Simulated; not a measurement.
# Layer-resolved density of states of five layers of Li₂S(111)

The density of states of five layers of Li₂S(111), projected onto the atoms of each layer (PBE, 6 × 6 k-points in the plane). Symbols along the top name the layers, the dashed line is the valence edge. The brightest or darkest 1 % of values share one colour.

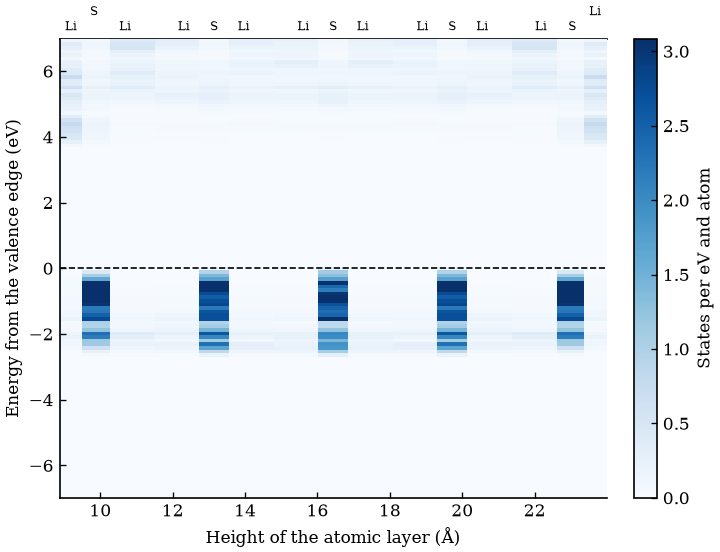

On this mesh of k-points the gap is 3.59 eV, and no layer has states in it. In the top 1 eV of the valence band the S layers at 9.8 and 23.0 Å have the most states per atom (2.55 per eV), in the lowest 1 eV of the conduction band the Li layers at 9.2 and 23.7 Å (0.44).

Values given without a source come from calculations.

Run time: 14 s on 4 threads of Intel Xeon Platinum 8559C (Emerald Rapids), shared host (relaxation of atoms and DOS, PBE, Li2S, 15 atoms, k-mesh 6×6×1, cutoff 420 eV).
